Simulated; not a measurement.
# The 2H-MoTe2 bilayer (2H stacking) under a gate

Aim: charge, voltage and capacitance of the 2H-MoTe2 bilayer (2H stacking) in a field-effect set-up.

Calculated with an electronic-structure code; plane-wave DFT, PBE-D3(BJ), built-in PAW.

## Step 1: Starting point

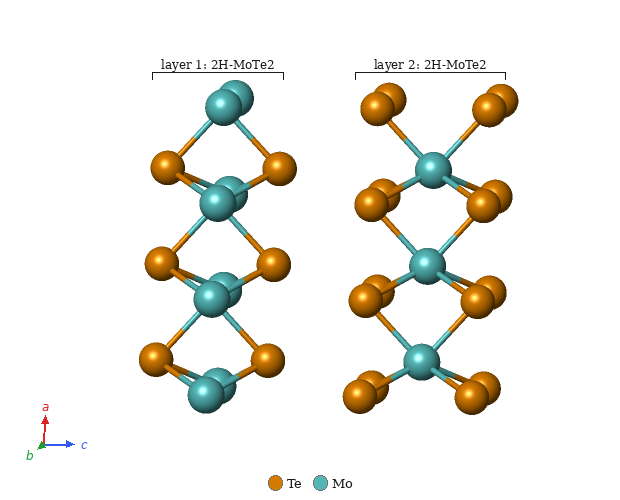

The cell as given, from the side, with the c axis across the page (tellurium orange, molybdenum teal). 3×1×1 cells are drawn. Bonds to atoms that aren't drawn are left out. Some periodic images of atoms are drawn too.

The cell holds 6 atoms: 4 Te and 2 Mo. Cell: a = 3.550 Å, b = 3.550 Å, c = 52.648 Å, α = 90.0°, β = 90.0°, γ = 120.0°. Regions: layer 1: 2H-MoTe2, 3 atoms (2 Te and 1 Mo); layer 2: 2H-MoTe2, 3 atoms (2 Te and 1 Mo). Vacuum lies along c.

## Step 2: Relaxation

The starting cell is a guess, so the in-plane lattice and the atoms are relaxed first, with the slab cut off from its images along the normal.

File input.yaml:

```yaml
crystal:
  lattice:
    - [3.55, 0.0, 0.0]
    - [-1.775, 3.0743901834, 0.0]
    - [0.0, 0.0, 52.6482052597]
  atoms:
    - { symbol: Te, position: [0.3333333333, 0.6666666667, 0.3969745958] }
    - { symbol: Mo, position: [0.0, 0.0, 0.432817248] }
    - { symbol: Te, position: [0.3333333333, 0.6666666667, 0.4686599003] }
    - { symbol: Te, position: [0.0, 0.0, 0.5313400997] }
    - { symbol: Mo, position: [0.3333333333, 0.6666666667, 0.567182752] }
    - { symbol: Te, position: [0.0, 0.0, 0.6030254042] }
  periodic: [true, true, false]
kpoints:
  mp_grid: { grid: [12, 12, 1] }
hamiltonian:
  xc: pbe
  dispersion: d3bj
scf:
  occupations: { method: fermi_dirac, width: 0.05 }
  convergence: { dr2_threshold: 1.0e-09 }
relax:
  f_tol: 0.004
  max_steps: 90
  cell: {}
output:
  write_potential: true
  write_density: true
  volumetric_format: npy
```

On the command line:

```console
$ dft run input.yaml --threads 4 --pin off --max-ram 12288MiB --backend cpu --events-out ev --progress --plain --runs-dir out
```

Numbers of over 12 decimals in the logs are rounded to 6 here.

Output:

```text
Warning: relax.cell: scf.convergence.dr2_threshold = 1e-9 eV is looser than the 1.38042845272e-10 eV advised for a relaxation that steers and ends on the stress (1e-10 eV for each atom of the cell: 6, times the square of relax.cell.stress_2d_tol = 0.05 N/m over 20.8 Å (the atoms' height at the walk's start and 5 Å past either face), 2.398e-2 GPa, over a crystal's default 0.05). What an SCF threshold leaves in a stress goes as its square root, and in the free energy as the threshold itself, and one threshold admits the most on a small cell: [figures from the program's tests cut] Set scf.convergence.dr2_threshold to 1.38042845272e-10 eV or tighter. [rest of the remark cut]
Engine: dft, aarch64-unknown-linux-gnu
Pseudopotentials: kind: paw
Pseudopotential: Te, paw, valence charge 16, recommended cutoff 420 eV (normal), Te.paw
Pseudopotential: Mo, paw, valence charge 14, recommended cutoff 420 eV (normal), Mo.paw
Functional definition: PBE
  parameter kappa = 0.804
  parameter beta = 0.066725
  exchange = pbe_x(kappa = kappa, mu = beta*pi^2/3)
  correlation = pbe_c(beta = beta)
Crystal: 6 atoms, lattice volume = 574.607 Å³
Basis set: ecut = 420 eV, 11101 PW (Γ), exchange–correlation on 48×48×720 points (8 copies of the dense FFT grid, shifted against one another)
Bands: 56, of which v1, the nominal top of the filled ones, is band 46 counted from 1 (45 counted from 0)
Symmetry: 12 space group operations
Space group: P-3m1 (ITA 164), of the structure as read, at distance tolerance 8.3e-5 Å
k-points: 19 of 144
Non-local potential: Te, projectors of the file, l = 0: 2, l = 1: 2, l = 2: 2, l = 3: 2
Non-local potential: Mo, projectors of the file, l = 0: 3, l = 1: 2, l = 2: 2, l = 3: 1
PAW form: soft (Blöchl's): semilocal exchange-correlation on the pseudo side does not see the compensation charge
PAW one-centre angular grid: Te, 590 points (default); XC on 64 Gauss nodes
PAW one-centre angular grid: Mo, 590 points (default); XC on 64 Gauss nodes
Initial density: superposition of atomic densities (neutral atoms: chi_scale 0, normalization atom), corrected by the library's trained network
Initial wavefunctions: pseudopotential atomic-orbital guess
Functional: x = pbe(κ = 0.804, μ = 0.219515), c = pbe(β = 0.066725)
SCF iter   1: F=—  HF=-37835.984231 eV  |F-HF|=—  |Δ(HF+E_count)|=         —  Δρ=2.50e-3  dr2=1.33e-1  ethr=1.77e-3  ⟨swp⟩=17.7  Hψ=6878  notcnv=0  defer=1
preconditioner: auto → Resta (q_TF=auto, 2.010 Å⁻¹)  ε∞=2.8  [insulator: Δε(μ)=0.865 eV  Ē_g=7.004 eV  σ=0.050 eV  W_gap=1.00  n_scr=32 (ndim 8)  ℏωp=9.3 eV  f_vac=0.718  D(μ)=0.00/eV (n_scr^D=0)  ε∞_Penn≈2.8  vacuum switching on, ρ_ref=3.6e-3 e/Å³]
SCF iter   2: F=—  HF=-37836.014913 eV  |F-HF|=—  |Δ(HF+E_count)|=   3.07e-2  Δρ=2.28e-3  dr2=3.74e-1  ethr=1.44e-4  ⟨swp⟩=4.2  Hψ=2364  notcnv=0  defer=35
SCF iter   3: F=—  HF=-37835.990064 eV  |F-HF|=—  |Δ(HF+E_count)|=   2.48e-2  Δρ=1.03e-3  dr2=4.62e-3  ethr=1.44e-4  ⟨swp⟩=3.8  Hψ=1665  notcnv=0  defer=35
SCF iter   4: F=—  HF=-37835.992829 eV  |F-HF|=—  |Δ(HF+E_count)|=   2.77e-3  Δρ=1.21e-4  dr2=1.26e-4  ethr=5.02e-6  ⟨swp⟩=3.3  Hψ=1679  notcnv=0  defer=35
SCF iter   5: F=—  HF=-37835.992836 eV  |F-HF|=—  |Δ(HF+E_count)|=   6.70e-6  Δρ=7.16e-5  dr2=6.24e-5  ethr=1.37e-7  ⟨swp⟩=4.4  Hψ=2564  notcnv=0  defer=35
SCF iter   6: F=—  HF=-37835.992848 eV  |F-HF|=—  |Δ(HF+E_count)|=   1.17e-5  Δρ=7.18e-5  dr2=1.06e-4  ethr=6.79e-8  ⟨swp⟩=2.9  Hψ=1536  notcnv=0  defer=35
SCF iter   7: F=—  HF=-37835.992835 eV  |F-HF|=—  |Δ(HF+E_count)|=   1.28e-5  Δρ=9.82e-6  dr2=1.13e-6  ethr=6.79e-8  ⟨swp⟩=2.9  Hψ=1502  notcnv=0  defer=35
SCF iter   8: F=—  HF=-37835.992906 eV  |F-HF|=—  |Δ(HF+E_count)|=   7.11e-5  Δρ=3.95e-6  dr2=1.32e-7  ethr=1.23e-9  ⟨swp⟩=3.8  Hψ=2212  notcnv=0  defer=35
SCF iter   9: F=—  HF=-37835.992906 eV  |F-HF|=—  |Δ(HF+E_count)|=   5.57e-8  Δρ=8.65e-7  dr2=7.48e-9  ethr=1.44e-10  ⟨swp⟩=2.9  Hψ=2031  notcnv=0  defer=35
SCF iter  10: F=-37835.992906 eV  HF=-37835.992906 eV  |F-HF|=1.64e-9  |Δ(HF+E_count)|=   4.31e-9  Δρ=2.99e-7  dr2=5.43e-10  ethr=1.09e-12  ⟨swp⟩=13.3  Hψ=8091  notcnv=0
SCF 1 converged in 10 iterations: F = -37835.992906 eV  dr2 = 5.43e-10
  greatest PAW one-centre occupation: 0.998 electrons in one spin orbital (limit 2), on the Mo atom at site 4 (counted from 0), in its partial waves of l = 0
relax step   1: F+E_penalty+E_count = -37835.99290582 eV  Δ(F+E_penalty+E_count) = +0.000e0 eV  max|allowed force component| = 1.077e0 eV/Å  Δτ_max = 0.0000 Å  P = -6.957 N/m  Ω = 574.607 Å³  fix = [c, alpha, beta]  reactions: c -0.000 N/m  (10 SCF iters, accepted)
Crystal: 6 atoms, lattice volume = 562.370 Å³
Basis set: ecut = 420 eV, 10969 PW (Γ), exchange–correlation on 48×48×720 points (8 copies of the dense FFT grid, shifted against one another)
Initial density: handed on by an earlier stage of this run
Initial wavefunctions: those handed on with the density
iter 1 solved again at ethr=6.04e-4 eV; its pass at ethr=3.10e-3 eV (dr2=5.56e-1 eV) is discarded
SCF iter   1: F=—  HF=-37835.915106 eV  |F-HF|=—  |Δ(HF+E_count)|=         —  Δρ=7.34e-3  dr2=5.62e-1  ethr=6.04e-4  ⟨swp⟩=2.5  Hψ=7643  notcnv=0
preconditioner: auto → Resta (q_TF=auto, 2.018 Å⁻¹)  ε∞=2.5  [insulator: Δε(μ)=0.696 eV  Ē_g=7.551 eV  σ=0.050 eV  W_gap=1.00  n_scr=32 (ndim 8)  ℏωp=9.4 eV  f_vac=0.725  D(μ)=0.00/eV (n_scr^D=0)  ε∞_Penn≈2.5  vacuum switching on, ρ_ref=4.1e-3 e/Å³]
SCF iter   2: F=—  HF=-37835.928760 eV  |F-HF|=—  |Δ(HF+E_count)|=   1.37e-2  Δρ=6.67e-3  dr2=7.34e-1  ethr=6.04e-4  ⟨swp⟩=4.4  Hψ=1930  notcnv=0
SCF iter   3: F=—  HF=-37835.839772 eV  |F-HF|=—  |Δ(HF+E_count)|=   8.90e-2  Δρ=2.32e-3  dr2=2.27e-2  ethr=6.04e-4  ⟨swp⟩=3.4  Hψ=1867  notcnv=0  defer=33
SCF iter   4: F=—  HF=-37835.835846 eV  |F-HF|=—  |Δ(HF+E_count)|=   3.93e-3  Δρ=3.83e-4  dr2=4.44e-4  ethr=2.46e-5  ⟨swp⟩=3.5  Hψ=1868  notcnv=0  defer=39
SCF iter   5: F=—  HF=-37835.835963 eV  |F-HF|=—  |Δ(HF+E_count)|=   1.17e-4  Δρ=9.65e-5  dr2=1.03e-4  ethr=4.83e-7  ⟨swp⟩=3.5  Hψ=2325  notcnv=0  defer=39
SCF iter   6: F=—  HF=-37835.836002 eV  |F-HF|=—  |Δ(HF+E_count)|=   3.82e-5  Δρ=6.81e-5  dr2=4.29e-4  ethr=1.12e-7  ⟨swp⟩=4.0  Hψ=2260  notcnv=0  defer=39  recentre
SCF iter   7: F=—  HF=-37835.835970 eV  |F-HF|=—  |Δ(HF+E_count)|=   3.16e-5  Δρ=1.95e-5  dr2=4.12e-6  ethr=1.12e-7  ⟨swp⟩=2.9  Hψ=1455  notcnv=0  defer=39
SCF iter   8: F=—  HF=-37835.836075 eV  |F-HF|=—  |Δ(HF+E_count)|=   1.05e-4  Δρ=6.54e-6  dr2=4.49e-7  ethr=4.47e-9  ⟨swp⟩=4.4  Hψ=2524  notcnv=0  defer=39
[...]
SCF iter   8: F=—  HF=-37836.208441 eV  |F-HF|=—  |Δ(HF+E_count)|=   1.27e-4  Δρ=5.93e-6  dr2=3.70e-7  ethr=3.84e-9  ⟨swp⟩=3.5  Hψ=2264  notcnv=0  defer=18
SCF iter   9: F=—  HF=-37836.208441 eV  |F-HF|=—  |Δ(HF+E_count)|=   9.85e-8  Δρ=1.69e-6  dr2=3.36e-8  ethr=4.03e-10  ⟨swp⟩=3.2  Hψ=1723  notcnv=0  defer=18
SCF iter  10: F=—  HF=-37836.208441 eV  |F-HF|=—  |Δ(HF+E_count)|=   1.09e-8  Δρ=4.26e-7  dr2=1.75e-9  ethr=3.65e-11  ⟨swp⟩=3.2  Hψ=1877  notcnv=0  defer=18
SCF iter  11: F=-37836.208441 eV  HF=-37836.208441 eV  |F-HF|=1.24e-10  |Δ(HF+E_count)|=   2.36e-9  Δρ=1.00e-7  dr2=1.21e-10  ethr=1.09e-12  ⟨swp⟩=12.7  Hψ=7810  notcnv=0
SCF 3 converged in 11 iterations: F = -37836.208441 eV  dr2 = 1.21e-10
relax step   3: F+E_penalty+E_count = -37836.20844079 eV  Δ(F+E_penalty+E_count) = -2.155e-1 eV  max|allowed force component| = 2.394e-1 eV/Å  Δτ_max = 0.0946 Å  P = -1.290 N/m  Ω = 560.079 Å³  energy of the carried Pulay correction = +7.109e-4 eV  fix = [c, alpha, beta]  reactions: c -0.000 N/m  (11 SCF iters, accepted)
[...]
relax step   4: F+E_penalty+E_count = -37836.22154516 eV  Δ(F+E_penalty+E_count) = -1.310e-2 eV  max|allowed force component| = 1.520e-2 eV/Å  Δτ_max = 0.0965 Å  P = +0.160 N/m  Ω = 558.096 Å³  energy of the carried Pulay correction = +8.094e-4 eV  fix = [c, alpha, beta]  reactions: c +0.000 N/m  (11 SCF iters, accepted)
[...]
relax step   5: F+E_penalty+E_count = -37836.22160759 eV  Δ(F+E_penalty+E_count) = -6.243e-5 eV  max|allowed force component| = 1.388e-2 eV/Å  Δτ_max = 0.0024 Å  P = +0.035 N/m  Ω = 558.726 Å³  energy of the carried Pulay correction = +7.780e-4 eV  fix = [c, alpha, beta]  reactions: c +0.000 N/m  (8 SCF iters, accepted)
[...]
relax step   6: F+E_penalty+E_count = -37836.22165689 eV  Δ(F+E_penalty+E_count) = -4.930e-5 eV  max|allowed force component| = 1.244e-2 eV/Å  Δτ_max = 0.0122 Å  P = +0.074 N/m  Ω = 558.443 Å³  energy of the carried Pulay correction = +7.921e-4 eV  fix = [c, alpha, beta]  reactions: c +0.000 N/m  (9 SCF iters, accepted)
[...]
relax step   7: F+E_penalty+E_count = -37836.22169221 eV  Δ(F+E_penalty+E_count) = -3.532e-5 eV  max|allowed force component| = 1.219e-3 eV/Å  Δτ_max = 0.0045 Å  P = +0.005 N/m  Ω = 558.633 Å³  energy of the carried Pulay correction = +7.827e-4 eV  fix = [c, alpha, beta]  reactions: c +0.000 N/m  (9 SCF iters, accepted)
Initial wavefunctions: pseudopotential atomic-orbital guess (no wavefunctions were taken with the density)
iter 1 solved again at ethr=4.28e-8 eV; its pass at ethr=3.10e-3 eV (dr2=3.94e-5 eV) is discarded
SCF iter   1: F=—  HF=-37836.220857 eV  |F-HF|=—  |Δ(HF+E_count)|=         —  Δρ=1.96e-5  dr2=3.00e-7  ethr=4.28e-8  ⟨swp⟩=7.6  Hψ=12227  notcnv=0
SCF iter   2: F=—  HF=-37836.220865 eV  |F-HF|=—  |Δ(HF+E_count)|=   7.94e-6  Δρ=9.68e-6  dr2=7.48e-8  ethr=3.26e-10  ⟨swp⟩=4.1  Hψ=2713  notcnv=0
SCF iter   3: F=—  HF=-37836.220865 eV  |F-HF|=—  |Δ(HF+E_count)|=   1.24e-7  Δρ=2.44e-6  dr2=7.57e-8  ethr=8.13e-11  ⟨swp⟩=2.7  Hψ=2176  notcnv=0
SCF iter   4: F=—  HF=-37836.220865 eV  |F-HF|=—  |Δ(HF+E_count)|=   2.47e-9  Δρ=1.37e-6  dr2=2.95e-8  ethr=8.13e-11  ⟨swp⟩=2.9  Hψ=1563  notcnv=0
SCF iter   5: F=—  HF=-37836.220865 eV  |F-HF|=—  |Δ(HF+E_count)|=  2.76e-10  Δρ=5.60e-7  dr2=3.52e-9  ethr=3.21e-11  ⟨swp⟩=2.2  Hψ=1401  notcnv=0
SCF iter   6: F=-37836.220865 eV  HF=-37836.220865 eV  |F-HF|=1.09e-10  |Δ(HF+E_count)|=  3.86e-10  Δρ=1.55e-7  dr2=3.32e-10  ethr=1.09e-12  ⟨swp⟩=16.1  Hψ=8826  notcnv=0
SCF 8 converged in 6 iterations: F = -37836.220865 eV  dr2 = 3.32e-10
relax step   8: F+E_penalty+E_count = -37836.22086497 eV  Δ(F+E_penalty+E_count) = +8.272e-4 eV  max|allowed force component| = 1.211e-3 eV/Å  Δτ_max = 0.0000 Å  P = +0.008 N/m  Ω = 558.633 Å³  fix = [c, alpha, beta]  reactions: c +0.000 N/m  stress off target by 7.62e-3 N/m on what of the cell is left free  SCF on the basis re-selected at this cell (its energy is not comparable with the rows above)  (6 SCF iters)
basis re-selected at this cell: Δ(F+E_penalty+E_count) = +8.272e-4 eV, ΔP = +0.003 N/m vs the last step (what re-selecting the basis moved, of the pressure what is left beyond the Pulay correction that the steps carried, after the strain that the cell walked since its last selection, with what the two solves' SCF thresholds leave and, on support functions, any second-order correction that the steps lacked; it is no m [...]
WARN: The output density's exchange-correlation potential varies sharply where the density is thin. Do not read a vacuum level from v_tot or v_xc, or from such a field of the output density. On a cell that repeats whose density bears no net charge and no dipole along the vacuum's axis use v_es (v_loc + v_h of the components); under efield.dipole_correction with no amplitude use v_es + v_field, which holds any externa [...]
SCF converged after 6 iterations
Free energy (F): -37836.220865 eV
Harris-Foulkes:  -37836.220865 eV  (|F-HF|=1.09e-10)
Internal energy: -37836.220847 eV  (E = F + TS)
E sigma→0 (E₀):  -37836.220856 eV
Entropy (-TS):   -0.000018 eV (-0.003 meV/atom)
Fermi energy:    -4.260993 eV
--- Per-component energies (eV) ---
  E_band       = -2721.611798
  E_kinetic    = 1609.654476
  E_local      = -642629.714767  (includes V_loc(G=0)·N_el)
  E_nonlocal   = -952.650060
  E_hartree    = 320969.365739
  E_xc         = -865.985270
  E_vxc        = -877.196823  (∫ρ·V_xc dr)
  E_paw        = -25053.964062  (= ΣΔE_a)
  E_vpaw       = -1810.427839  (= ΣTr[D̂ρ^β])
  E_aug_tail   = -0.000605  (compensation charges beyond the density's cutoff)
  E_ewald      = 309089.920521
  E_disp       = -2.846820  (pairwise vdW)
  E_smearing   = -0.000018  (= −TS)
  E_closure    = 0.000000  (closes the sum)
  Σ components = -37836.220865   (vs F -37836.220865, Δ=0.00e0)
--- Forces (eV/Å), atoms counted from 1 ---
  atom   1  Te     0.00000000    -0.00000000     0.00084768
  atom   2  Mo    -0.00000000     0.00000000    -0.00121099
  atom   3  Te    -0.00000000    -0.00000000     0.00052107
  atom   4  Te     0.00000000     0.00000000    -0.00052107
  atom   5  Mo     0.00000000    -0.00000000     0.00121099
  atom   6  Te     0.00000000     0.00000000    -0.00084768
  max |Σ_I F_I| component: 4.63e-18 eV/Å
--- 2D stress c σ (N/m, compression-positive) ---
        0.007625       0.000000       0.000000
        0.000000       0.007625       0.000000
        0.000000       0.000000       0.000000
  P = ½ c Tr σ = 0.0076 N/m
--- Band table (eV; the first three rows and the last of 19) ---
  k-point 0: bands = [... 42 lower, -5.6367, -5.6367, -5.5491, -4.6681, -1.7236, -1.7236, -1.6043, -1.6043, ... 6 higher]
  k-point 1: bands = [... 42 lower, -5.6892, -5.5509, -5.4942, -4.7099, -2.1053, -2.0184, -1.9356, -1.8535, ... 6 higher]
  k-point 2: bands = [... 42 lower, -5.8536, -5.5823, -5.5242, -5.0484, -2.8374, -2.7198, -2.5726, -2.4092, ... 6 higher]
  k-point 18: bands = [... 42 lower, -6.6143, -6.6143, -4.9315, -4.7714, -3.6301, -3.6301, -3.3494, -2.7578, ... 6 higher]
  the weakly bound empty levels are not read free of the cell's end (no_gap_told)
--- Relaxed structure (7 steps of the walk, 6 accepted, 1 SCFs on fresh bases) ---
  F+E_penalty+E_count = -37836.22086497 eV   max|allowed force component| = 1.211e-3 eV/Å   (the final SCF, on the basis selected at the relaxed cell)
  cell:  # Å, volume = 558.6329 Å³
    - [3.500307, 0, 0]
    - [-1.750154, 3.031355, 0]
    - [0, 0, 52.6482052597]
  atoms:
    - { symbol: Te, position: [0.333333, 0.666667, 0.400425] }
    - { symbol: Mo, position: [1.2721599381687105e-17, -5.0885221963063393e-17, 0.434925] }
    - { symbol: Te, position: [0.333333, 0.666667, 0.469459] }
    - { symbol: Te, position: [7.935711462032738e-18, -5.0885221963063393e-17, 0.530541] }
    - { symbol: Mo, position: [0.333333, 0.666667, 0.565075] }
    - { symbol: Te, position: [3.57153426055291e-18, -5.0885221963063393e-17, 0.599575] }
```

It took 70 s on 4 threads of Arm Neoverse V2, shared host; peak memory 1.3 GiB; 4.6 min of CPU time.

Relaxation path:

```csv
step,energy less that of the first step (eV),largest force component (eV/Å),volume (Å³)
1,0.0000,1.0774,574.61
2,0.1568,1.7662,562.37
3,-0.2155,0.2394,560.08
4,-0.2286,0.0152,558.10
5,-0.2287,0.0139,558.73
6,-0.2288,0.0124,558.44
7,-0.2288,0.0012,558.63
8*,-0.2280,0.0012,558.63
```

Relaxation steps marked * repeat the geometry before them on a plane-wave basis chosen anew for their cell, so energy and pressure can jump there. Relaxation step 2 was tried and not accepted.

The run keeps the 12 symmetry operations that it works with, so distortions that break them were not tested.

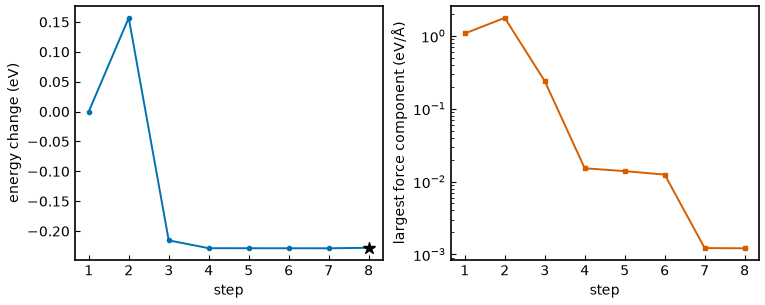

Energy and largest force along the relaxation. Stars mark steps on a basis chosen anew.

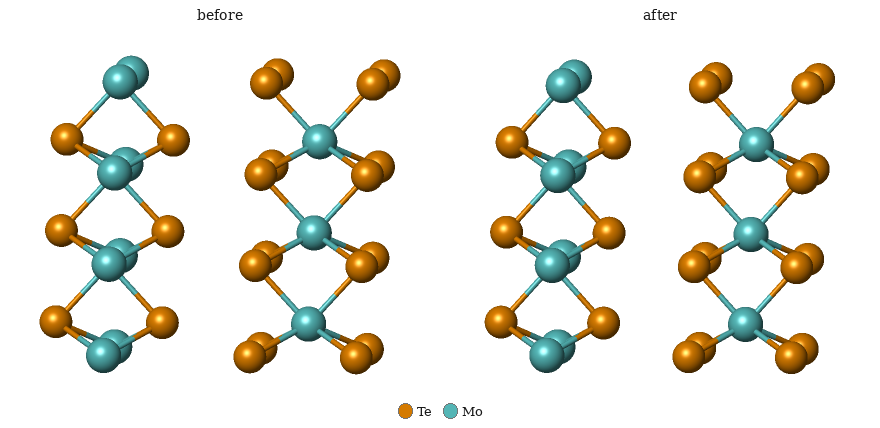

The structure before and after the relaxation, drawn at the same scale. Bonds to atoms that aren't drawn are left out.

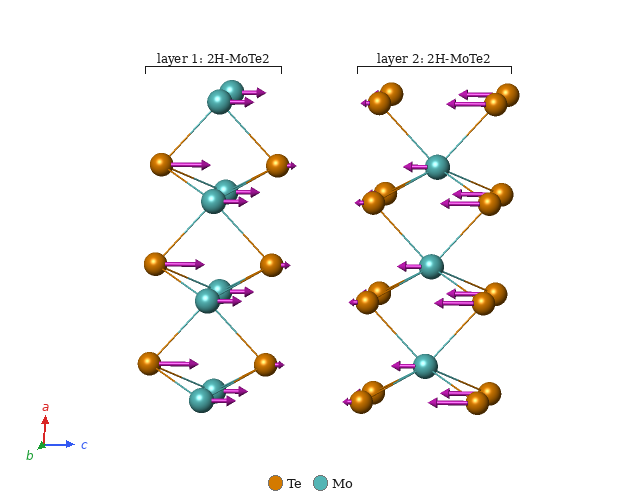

Displacements in the relaxation, exaggerated, measured against the changing cell; the longest in the cell stands for 0.18 Å. Bonds to atoms that aren't drawn are left out. 3×1×1 cells are drawn. Some periodic images of atoms are drawn too.

```csv
cell as run,before,after,change
a (Å),3.550,3.500,-1.4 %
b (Å),3.550,3.500,-1.4 %
```

The atoms that moved most (Å, along periodic axes as changes of fractional coordinates times the final cell, across vacuum about the mean position):

```csv
atom,dx,dy,dz,length
Te6,0.000,0.000,-0.182,0.182
Te1,0.000,0.000,0.182,0.182
Mo2,0.000,0.000,0.111,0.111
Mo5,0.000,0.000,-0.111,0.111
Te4,0.000,0.000,-0.042,0.042
Te3,0.000,0.000,0.042,0.042
```

Final coordinates:

```xyz
6
Lattice="3.5003 0.0000 0.0000 -1.7502 3.0314 0.0000 0.0000 0.0000 52.6482" Properties=species:S:1:pos:R:3
Te    0.0000    2.0209   21.0816
Mo    0.0000    0.0000   22.8980
Te    0.0000    2.0209   24.7162
Te    0.0000    0.0000   27.9320
Mo    0.0000    2.0209   29.7502
Te    0.0000    0.0000   31.5666
```

The lattice constant a goes from 3.550 to 3.500 Å.

(Continued in part 2 of 4.)

[Logs are printed without paths, hosts, clocks, repeated set-up lines and the standing remarks that a program may print on its own settings, such as how far it seeks lower states.]

[Hosts, paths, dates, database ids (printed as entryN), source tags and the programs' standing remarks are cut or masked in the printed files.]

[Maps of the electrostatic potential energy from the program leave out the sawtooth potential of an applied field or a dipole correction, so their vacuum need not be flat; planar profiles and work functions include it.]
